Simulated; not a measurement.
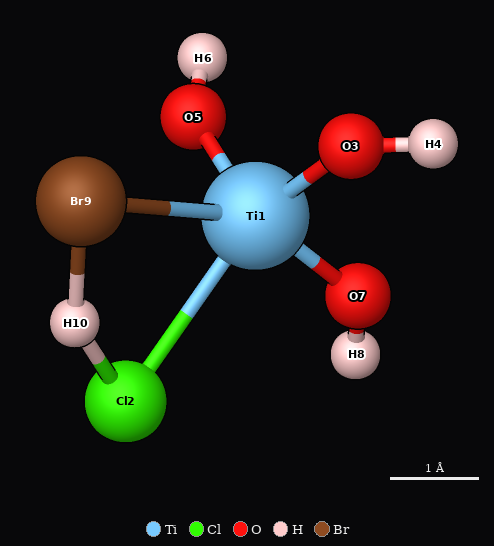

The starting structure (ball-and-stick view, seen at a tilt; atoms are numbered from 1 in the order of the input). Sticks mark near contacts. Bond lengths as drawn: Br–H 1.69 Å, Br–Ti 2.82 Å, Cl–H 1.55 Å, Cl–Ti 2.60 Å, H–O 0.94 to 0.95 Å and O–Ti 1.74 to 1.76 Å.

# TiH₄BrClO₃: molecular dynamics (part 1 of 4)

TiH₄BrClO₃, computed with RHF/def2-SVP.

It belongs to a series of runs on one base structure; here: dynamics from the highest image of the converged band. Figures and captions count atoms from 1; the log counts them from 0 in places.

**Input file**
```yaml
crystal:
  periodic: [false, false, false]
  atoms:
    - { symbol: Ti, position_ang: [0.173646, 0.130355, 0.079784] }
    - { symbol: Cl, position_ang: [-0.352588, 0.219882, 2.624349] }
    - { symbol: O, position_ang: [1.504015, -0.27578, -0.982971] }
    - { symbol: H, position_ang: [1.721448, -1.044493, -1.48829] }
    - { symbol: O, position_ang: [-0.909139, 1.258591, -0.674476] }
    - { symbol: H, position_ang: [-1.464116, 1.490232, -1.40171] }
    - { symbol: O, position_ang: [-0.64768, -1.421012, 0.079204] }
    - { symbol: H, position_ang: [-1.369031, -1.810497, 0.549155] }
    - { symbol: Br, position_ang: [1.839239, 2.04577, 1.311969] }
    - { symbol: H, position_ang: [0.747807, 1.281053, 2.356287] }
basis:
  gaussian: { orbitals: def2-SVP }
hamiltonian:
  xc: hf
md:
  timestep: 0.5
  n_steps: 200
  ensemble: nve
  temperature: 100.0
  initial_velocities: maxwell_boltzmann
  seed: 8065
```

Run as:
```bash
dft run input.yaml --threads 4 --pin off --max-ram 5120MiB --backend cpu --events-out ev --progress --plain --runs-dir out
```

**What the program printed**
```
Engine: dft, aarch64-unknown-linux-gnu
Functional definition: HF
  exchange = exact_x
  correlation = 0
1543 factors; integrals over basis functions are off by at most 2.5e-4 eV
mean field evaluation 1: about -111737.5586 eV, gradient 7.1e1 eV
mean field evaluation 2: about -111737.6811 eV, gradient 7.1e1 eV
mean field evaluation 4: about -111747.6877 eV, gradient 7.5e0 eV
mean field evaluation 8: about -111747.8606 eV, gradient 6.6e-1 eV
mean field -111747.86288635 eV, -4106.6582156513 hartree, gradient 4.7e-5 eV, S^2 0.000000; 0 other end points of the search recorded, 0 dependent functions left out
the calculation of the forces begins
reference -111747.86288635 eV, -4106.6582156513 hartree; 51, 51 occupied and 92, 92 virtual orbitals, 1543 factors
md step     0: t =     0.00 fs  T =   100.0 K  F+E_penalty+E_count = -111747.86288635 eV  E_kin = 0.103408 eV  conserved = -111747.75947835 eV  (42 SCF iters)
these checks for a lower state are left out or cut short: starts, cluster_reference, orbital_swaps, neighbouring_geometries, increment
1543 factors; integrals over basis functions are off by at most 2.5e-4 eV
mean field evaluation 16: about -111747.8601 eV, gradient 1.1e0 eV
mean field -111747.86244327 eV, -4106.6581993686 hartree, gradient 1.3e-5 eV, S^2 0.000000; 0 other end points of the search recorded, 0 dependent functions left out
the calculation of the forces begins
reference -111747.86244327 eV, -4106.6581993686 hartree; 51, 51 occupied and 92, 92 virtual orbitals, 1543 factors
md step     1: t =     0.50 fs  T =    99.6 K  F+E_penalty+E_count = -111747.86244327 eV  E_kin = 0.102981 eV  conserved = -111747.75946244 eV  (43 SCF iters)
[... from here on the SCF iterations and repeated set-up lines of each step are left out, up to the last step ...]
md step     2: t =     1.00 fs  T =    98.7 K  F+E_penalty+E_count = -111747.86147763 eV  E_kin = 0.102040 eV  conserved = -111747.75943715 eV  (44 SCF iters)
md step     3: t =     1.50 fs  T =    97.6 K  F+E_penalty+E_count = -111747.86035932 eV  E_kin = 0.100942 eV  conserved = -111747.75941780 eV  (43 SCF iters)
md step     4: t =     2.00 fs  T =    96.7 K  F+E_penalty+E_count = -111747.85937619 eV  E_kin = 0.099960 eV  conserved = -111747.75941620 eV  (43 SCF iters)
md step     5: t =     2.50 fs  T =    95.9 K  F+E_penalty+E_count = -111747.85855658 eV  E_kin = 0.099124 eV  conserved = -111747.75943249 eV  (44 SCF iters)
md step     6: t =     3.00 fs  T =    95.0 K  F+E_penalty+E_count = -111747.85766680 eV  E_kin = 0.098212 eV  conserved = -111747.75945504 eV  (43 SCF iters)
md step     7: t =     3.50 fs  T =    93.7 K  F+E_penalty+E_count = -111747.85638460 eV  E_kin = 0.096916 eV  conserved = -111747.75946846 eV  (43 SCF iters)
md step     8: t =     4.00 fs  T =    91.9 K  F+E_penalty+E_count = -111747.85453071 eV  E_kin = 0.095067 eV  conserved = -111747.75946342 eV  (43 SCF iters)
md step     9: t =     4.50 fs  T =    89.7 K  F+E_penalty+E_count = -111747.85220867 eV  E_kin = 0.092767 eV  conserved = -111747.75944191 eV  (44 SCF iters)
md step    10: t =     5.00 fs  T =    87.4 K  F+E_penalty+E_count = -111747.84977133 eV  E_kin = 0.090356 eV  conserved = -111747.75941541 eV  (43 SCF iters)
md step    11: t =     5.50 fs  T =    85.3 K  F+E_penalty+E_count = -111747.84764254 eV  E_kin = 0.088245 eV  conserved = -111747.75939769 eV  (43 SCF iters)
md step    12: t =     6.00 fs  T =    83.8 K  F+E_penalty+E_count = -111747.84610329 eV  E_kin = 0.086706 eV  conserved = -111747.75939712 eV  (43 SCF iters)
md step    13: t =     6.50 fs  T =    82.9 K  F+E_penalty+E_count = -111747.84516181 eV  E_kin = 0.085750 eV  conserved = -111747.75941202 eV  (43 SCF iters)
md step    14: t =     7.00 fs  T =    82.3 K  F+E_penalty+E_count = -111747.84457853 eV  E_kin = 0.085147 eV  conserved = -111747.75943184 eV  (44 SCF iters)
md step    15: t =     7.50 fs  T =    81.8 K  F+E_penalty+E_count = -111747.84403244 eV  E_kin = 0.084590 eV  conserved = -111747.75944258 eV  (43 SCF iters)
md step    16: t =     8.00 fs  T =    81.1 K  F+E_penalty+E_count = -111747.84334093 eV  E_kin = 0.083906 eV  conserved = -111747.75943466 eV  (43 SCF iters)
md step    17: t =     8.50 fs  T =    80.5 K  F+E_penalty+E_count = -111747.84260890 eV  E_kin = 0.083200 eV  conserved = -111747.75940928 eV  (43 SCF iters)
md step    18: t =     9.00 fs  T =    80.1 K  F+E_penalty+E_count = -111747.84221285 eV  E_kin = 0.082835 eV  conserved = -111747.75937832 eV  (43 SCF iters)
md step    19: t =     9.50 fs  T =    80.5 K  F+E_penalty+E_count = -111747.84262104 eV  E_kin = 0.083264 eV  conserved = -111747.75935736 eV  (68 SCF iters)
md step    20: t =    10.00 fs  T =    82.0 K  F+E_penalty+E_count = -111747.84415722 eV  E_kin = 0.084802 eV  conserved = -111747.75935566 eV  (43 SCF iters)
md step    21: t =    10.50 fs  T =    84.6 K  F+E_penalty+E_count = -111747.84686070 eV  E_kin = 0.087491 eV  conserved = -111747.75936995 eV  (43 SCF iters)
md step    22: t =    11.00 fs  T =    88.1 K  F+E_penalty+E_count = -111747.85053483 eV  E_kin = 0.091148 eV  conserved = -111747.75938694 eV  (43 SCF iters)
md step    23: t =    11.50 fs  T =    92.4 K  F+E_penalty+E_count = -111747.85494651 eV  E_kin = 0.095553 eV  conserved = -111747.75939332 eV  (43 SCF iters)
md step    24: t =    12.00 fs  T =    97.3 K  F+E_penalty+E_count = -111747.86003412 eV  E_kin = 0.100650 eV  conserved = -111747.75938384 eV  (43 SCF iters)
md step    25: t =    12.50 fs  T =   103.1 K  F+E_penalty+E_count = -111747.86598567 eV  E_kin = 0.106620 eV  conserved = -111747.75936602 eV  (43 SCF iters)
md step    26: t =    13.00 fs  T =   110.0 K  F+E_penalty+E_count = -111747.87312818 eV  E_kin = 0.113773 eV  conserved = -111747.75935509 eV  (42 SCF iters)
md step    27: t =    13.50 fs  T =   118.3 K  F+E_penalty+E_count = -111747.88169007 eV  E_kin = 0.122321 eV  conserved = -111747.75936885 eV  (42 SCF iters)
md step    28: t =    14.00 fs  T =   127.8 K  F+E_penalty+E_count = -111747.89154655 eV  E_kin = 0.132130 eV  conserved = -111747.75941643 eV  (43 SCF iters)
md step    29: t =    14.50 fs  T =   137.9 K  F+E_penalty+E_count = -111747.90207963 eV  E_kin = 0.142583 eV  conserved = -111747.75949696 eV  (43 SCF iters)
md step    30: t =    15.00 fs  T =   147.6 K  F+E_penalty+E_count = -111747.91220836 eV  E_kin = 0.152611 eV  conserved = -111747.75959784 eV  (42 SCF iters)
md step    31: t =    15.50 fs  T =   155.6 K  F+E_penalty+E_count = -111747.92059393 eV  E_kin = 0.160895 eV  conserved = -111747.75969898 eV  (42 SCF iters)
md step    32: t =    16.00 fs  T =   160.7 K  F+E_penalty+E_count = -111747.92595843 eV  E_kin = 0.166181 eV  conserved = -111747.75977748 eV  (42 SCF iters)
md step    33: t =    16.50 fs  T =   162.1 K  F+E_penalty+E_count = -111747.92743738 eV  E_kin = 0.167626 eV  conserved = -111747.75981133 eV  (42 SCF iters)
md step    34: t =    17.00 fs  T =   159.7 K  F+E_penalty+E_count = -111747.92490058 eV  E_kin = 0.165118 eV  conserved = -111747.75978247 eV  (42 SCF iters)
md step    35: t =    17.50 fs  T =   154.3 K  F+E_penalty+E_count = -111747.91919369 eV  E_kin = 0.159513 eV  conserved = -111747.75968071 eV  (43 SCF iters)
md step    36: t =    18.00 fs  T =   147.7 K  F+E_penalty+E_count = -111747.91224026 eV  E_kin = 0.152727 eV  conserved = -111747.75951301 eV  (42 SCF iters)
md step    37: t =    18.50 fs  T =   142.7 K  F+E_penalty+E_count = -111747.90688347 eV  E_kin = 0.147570 eV  conserved = -111747.75931332 eV  (43 SCF iters)
md step    38: t =    19.00 fs  T =   142.3 K  F+E_penalty+E_count = -111747.90633545 eV  E_kin = 0.147192 eV  conserved = -111747.75914366 eV  (44 SCF iters)
md step    39: t =    19.50 fs  T =   149.1 K  F+E_penalty+E_count = -111747.91324125 eV  E_kin = 0.154167 eV  conserved = -111747.75907411 eV  (43 SCF iters)
md step    40: t =    20.00 fs  T =   163.9 K  F+E_penalty+E_count = -111747.92865439 eV  E_kin = 0.169507 eV  conserved = -111747.75914769 eV  (43 SCF iters)
md step    41: t =    20.50 fs  T =   185.7 K  F+E_penalty+E_count = -111747.95142583 eV  E_kin = 0.192072 eV  conserved = -111747.75935360 eV  (44 SCF iters)
md step    42: t =    21.00 fs  T =   211.5 K  F+E_penalty+E_count = -111747.97838127 eV  E_kin = 0.218751 eV  conserved = -111747.75963070 eV  (43 SCF iters)
md step    43: t =    21.50 fs  T =   237.3 K  F+E_penalty+E_count = -111748.00523754 eV  E_kin = 0.245339 eV  conserved = -111747.75989824 eV  (43 SCF iters)
md step    44: t =    22.00 fs  T =   258.9 K  F+E_penalty+E_count = -111748.02782211 eV  E_kin = 0.267732 eV  conserved = -111747.76008996 eV  (43 SCF iters)
md step    45: t =    22.50 fs  T =   273.6 K  F+E_penalty+E_count = -111748.04309927 eV  E_kin = 0.282927 eV  conserved = -111747.76017192 eV  (43 SCF iters)
md step    46: t =    23.00 fs  T =   280.0 K  F+E_penalty+E_count = -111748.04972949 eV  E_kin = 0.289590 eV  conserved = -111747.76013968 eV  (43 SCF iters)
md step    47: t =    23.50 fs  T =   278.7 K  F+E_penalty+E_count = -111748.04816386 eV  E_kin = 0.288152 eV  conserved = -111747.76001211 eV  (43 SCF iters)
md step    48: t =    24.00 fs  T =   271.3 K  F+E_penalty+E_count = -111748.04038578 eV  E_kin = 0.280566 eV  conserved = -111747.75981933 eV  (43 SCF iters)
md step    49: t =    24.50 fs  T =   260.9 K  F+E_penalty+E_count = -111748.02943601 eV  E_kin = 0.269836 eV  conserved = -111747.75959983 eV  (42 SCF iters)
md step    50: t =    25.00 fs  T =   250.9 K  F+E_penalty+E_count = -111748.01880420 eV  E_kin = 0.259411 eV  conserved = -111747.75939305 eV  (43 SCF iters)
md step    51: t =    25.50 fs  T =   244.2 K  F+E_penalty+E_count = -111748.01179582 eV  E_kin = 0.252564 eV  conserved = -111747.75923200 eV  (69 SCF iters)
md step    52: t =    26.00 fs  T =   243.6 K  F+E_penalty+E_count = -111748.01099943 eV  E_kin = 0.251862 eV  conserved = -111747.75913696 eV  (43 SCF iters)
md step    53: t =    26.50 fs  T =   250.3 K  F+E_penalty+E_count = -111748.01795653 eV  E_kin = 0.258842 eV  conserved = -111747.75911466 eV  (44 SCF iters)
md step    54: t =    27.00 fs  T =   264.9 K  F+E_penalty+E_count = -111748.03304637 eV  E_kin = 0.273882 eV  conserved = -111747.75916459 eV  (44 SCF iters)
md step    55: t =    27.50 fs  T =   286.4 K  F+E_penalty+E_count = -111748.05549518 eV  E_kin = 0.296209 eV  conserved = -111747.75928628 eV  (44 SCF iters)
md step    56: t =    28.00 fs  T =   313.2 K  F+E_penalty+E_count = -111748.08339918 eV  E_kin = 0.323918 eV  conserved = -111747.75948099 eV  (44 SCF iters)
md step    57: t =    28.50 fs  T =   342.3 K  F+E_penalty+E_count = -111748.11373751 eV  E_kin = 0.353994 eV  conserved = -111747.75974375 eV  (43 SCF iters)
md step    58: t =    29.00 fs  T =   369.8 K  F+E_penalty+E_count = -111748.14249697 eV  E_kin = 0.382451 eV  conserved = -111747.76004630 eV  (42 SCF iters)
md step    59: t =    29.50 fs  T =   391.5 K  F+E_penalty+E_count = -111748.16514295 eV  E_kin = 0.404818 eV  conserved = -111747.76032513 eV  (42 SCF iters)
md step    60: t =    30.00 fs  T =   403.4 K  F+E_penalty+E_count = -111748.17762445 eV  E_kin = 0.417144 eV  conserved = -111747.76048069 eV  (43 SCF iters)
md step    61: t =    30.50 fs  T =   403.7 K  F+E_penalty+E_count = -111748.17787385 eV  E_kin = 0.417464 eV  conserved = -111747.76040976 eV  (42 SCF iters)
md step    62: t =    31.00 fs  T =   393.8 K  F+E_penalty+E_count = -111748.16730770 eV  E_kin = 0.407241 eV  conserved = -111747.76006688 eV  (43 SCF iters)
md step    63: t =    31.50 fs  T =   379.0 K  F+E_penalty+E_count = -111748.15140331 eV  E_kin = 0.391873 eV  conserved = -111747.75953047 eV  (42 SCF iters)
md step    64: t =    32.00 fs  T =   366.9 K  F+E_penalty+E_count = -111748.13842030 eV  E_kin = 0.379408 eV  conserved = -111747.75901268 eV  (43 SCF iters)
md step    65: t =    32.50 fs  T =   365.0 K  F+E_penalty+E_count = -111748.13620263 eV  E_kin = 0.377438 eV  conserved = -111747.75876503 eV  (43 SCF iters)
md step    66: t =    33.00 fs  T =   376.7 K  F+E_penalty+E_count = -111748.14847303 eV  E_kin = 0.389551 eV  conserved = -111747.75892235 eV  (43 SCF iters)
md step    67: t =    33.50 fs  T =   399.8 K  F+E_penalty+E_count = -111748.17286745 eV  E_kin = 0.413460 eV  conserved = -111747.75940781 eV  (43 SCF iters)
md step    68: t =    34.00 fs  T =   427.5 K  F+E_penalty+E_count = -111748.20204706 eV  E_kin = 0.442059 eV  conserved = -111747.75998855 eV  (43 SCF iters)
md step    69: t =    34.50 fs  T =   451.3 K  F+E_penalty+E_count = -111748.22712970 eV  E_kin = 0.466700 eV  conserved = -111747.76042942 eV  (43 SCF iters)
md step    70: t =    35.00 fs  T =   464.9 K  F+E_penalty+E_count = -111748.24128507 eV  E_kin = 0.480694 eV  conserved = -111747.76059133 eV  (43 SCF iters)
md step    71: t =    35.50 fs  T =   465.5 K  F+E_penalty+E_count = -111748.24182834 eV  E_kin = 0.481335 eV  conserved = -111747.76049311 eV  (43 SCF iters)
md step    72: t =    36.00 fs  T =   454.5 K  F+E_penalty+E_count = -111748.23023778 eV  E_kin = 0.470039 eV  conserved = -111747.76019895 eV  (42 SCF iters)
md step    73: t =    36.50 fs  T =   436.3 K  F+E_penalty+E_count = -111748.21097191 eV  E_kin = 0.451139 eV  conserved = -111747.75983259 eV  (44 SCF iters)
md step    74: t =    37.00 fs  T =   416.1 K  F+E_penalty+E_count = -111748.18971800 eV  E_kin = 0.430229 eV  conserved = -111747.75948887 eV  (44 SCF iters)
md step    75: t =    37.50 fs  T =   399.1 K  F+E_penalty+E_count = -111748.17190109 eV  E_kin = 0.412672 eV  conserved = -111747.75922910 eV  (43 SCF iters)
md step    76: t =    38.00 fs  T =   389.3 K  F+E_penalty+E_count = -111748.16167536 eV  E_kin = 0.402594 eV  conserved = -111747.75908109 eV  (44 SCF iters)
md step    77: t =    38.50 fs  T =   389.1 K  F+E_penalty+E_count = -111748.16143529 eV  E_kin = 0.402387 eV  conserved = -111747.75904842 eV  (44 SCF iters)
md step    78: t =    39.00 fs  T =   399.0 K  F+E_penalty+E_count = -111748.17172263 eV  E_kin = 0.412601 eV  conserved = -111747.75912172 eV  (44 SCF iters)
md step    79: t =    39.50 fs  T =   417.8 K  F+E_penalty+E_count = -111748.19134316 eV  E_kin = 0.432067 eV  conserved = -111747.75927627 eV  (43 SCF iters)
md step    80: t =    40.00 fs  T =   443.0 K  F+E_penalty+E_count = -111748.21761746 eV  E_kin = 0.458091 eV  conserved = -111747.75952670 eV  (44 SCF iters)
md step    81: t =    40.50 fs  T =   470.6 K  F+E_penalty+E_count = -111748.24652003 eV  E_kin = 0.486676 eV  conserved = -111747.75984418 eV  (44 SCF iters)
md step    82: t =    41.00 fs  T =   496.0 K  F+E_penalty+E_count = -111748.27305406 eV  E_kin = 0.512863 eV  conserved = -111747.76019086 eV  (44 SCF iters)
md step    83: t =    41.50 fs  T =   513.9 K  F+E_penalty+E_count = -111748.29189646 eV  E_kin = 0.531404 eV  conserved = -111747.76049261 eV  (70 SCF iters)
md step    84: t =    42.00 fs  T =   520.2 K  F+E_penalty+E_count = -111748.29859760 eV  E_kin = 0.537959 eV  conserved = -111747.76063909 eV  (44 SCF iters)
md step    85: t =    42.50 fs  T =   513.3 K  F+E_penalty+E_count = -111748.29126870 eV  E_kin = 0.530748 eV  conserved = -111747.76052062 eV  (44 SCF iters)
md step    86: t =    43.00 fs  T =   495.2 K  F+E_penalty+E_count = -111748.27217432 eV  E_kin = 0.512075 eV  conserved = -111747.76009958 eV  (44 SCF iters)
md step    87: t =    43.50 fs  T =   472.6 K  F+E_penalty+E_count = -111748.24815804 eV  E_kin = 0.488676 eV  conserved = -111747.75948163 eV  (44 SCF iters)
md step    88: t =    44.00 fs  T =   454.5 K  F+E_penalty+E_count = -111748.22890740 eV  E_kin = 0.469992 eV  conserved = -111747.75891526 eV  (44 SCF iters)
md step    89: t =    44.50 fs  T =   449.2 K  F+E_penalty+E_count = -111748.22315982 eV  E_kin = 0.464486 eV  conserved = -111747.75867357 eV  (43 SCF iters)
md step    90: t =    45.00 fs  T =   460.1 K  F+E_penalty+E_count = -111748.23462393 eV  E_kin = 0.475743 eV  conserved = -111747.75888066 eV  (43 SCF iters)
md step    91: t =    45.50 fs  T =   484.2 K  F+E_penalty+E_count = -111748.26013806 eV  E_kin = 0.500714 eV  conserved = -111747.75942446 eV  (43 SCF iters)
md step    92: t =    46.00 fs  T =   513.8 K  F+E_penalty+E_count = -111748.29130486 eV  E_kin = 0.531266 eV  conserved = -111747.76003882 eV  (43 SCF iters)
md step    93: t =    46.50 fs  T =   539.6 K  F+E_penalty+E_count = -111748.31844787 eV  E_kin = 0.557974 eV  conserved = -111747.76047377 eV  (42 SCF iters)
md step    94: t =    47.00 fs  T =   554.9 K  F+E_penalty+E_count = -111748.33444457 eV  E_kin = 0.573835 eV  conserved = -111747.76061003 eV  (43 SCF iters)
md step    95: t =    47.50 fs  T =   557.2 K  F+E_penalty+E_count = -111748.33668058 eV  E_kin = 0.576215 eV  conserved = -111747.76046598 eV  (44 SCF iters)
md step    96: t =    48.00 fs  T =   548.1 K  F+E_penalty+E_count = -111748.32690950 eV  E_kin = 0.566764 eV  conserved = -111747.76014575 eV  (44 SCF iters)
md step    97: t =    48.50 fs  T =   531.9 K  F+E_penalty+E_count = -111748.30982166 eV  E_kin = 0.550022 eV  conserved = -111747.75979995 eV  (43 SCF iters)
md step    98: t =    49.00 fs  T =   514.1 K  F+E_penalty+E_count = -111748.29109937 eV  E_kin = 0.531642 eV  conserved = -111747.75945774 eV  (43 SCF iters)
md step    99: t =    49.50 fs  T =   499.8 K  F+E_penalty+E_count = -111748.27608435 eV  E_kin = 0.516874 eV  conserved = -111747.75921074 eV  (44 SCF iters)
md step   100: t =    50.00 fs  T =   492.8 K  F+E_penalty+E_count = -111748.26867683 eV  E_kin = 0.509596 eV  conserved = -111747.75908058 eV  (43 SCF iters)
md step   101: t =    50.50 fs  T =   495.0 K  F+E_penalty+E_count = -111748.27096777 eV  E_kin = 0.511903 eV  conserved = -111747.75906469 eV  (44 SCF iters)
md step   102: t =    51.00 fs  T =   506.8 K  F+E_penalty+E_count = -111748.28323043 eV  E_kin = 0.524078 eV  conserved = -111747.75915259 eV  (43 SCF iters)
md step   103: t =    51.50 fs  T =   526.8 K  F+E_penalty+E_count = -111748.30407367 eV  E_kin = 0.544739 eV  conserved = -111747.75933469 eV  (43 SCF iters)
md step   104: t =    52.00 fs  T =   552.2 K  F+E_penalty+E_count = -111748.33060991 eV  E_kin = 0.571008 eV  conserved = -111747.75960210 eV  (43 SCF iters)
md step   105: t =    52.50 fs  T =   579.0 K  F+E_penalty+E_count = -111748.35864767 eV  E_kin = 0.598714 eV  conserved = -111747.75993413 eV  (43 SCF iters)
```

Time and hardware: the run behind this (10 atoms in its input) took 6.3 min (wall time) on 4 threads of Arm Neoverse V2, with a peak memory of 0.49 GiB. The host was shared with other jobs. The program was a development build.
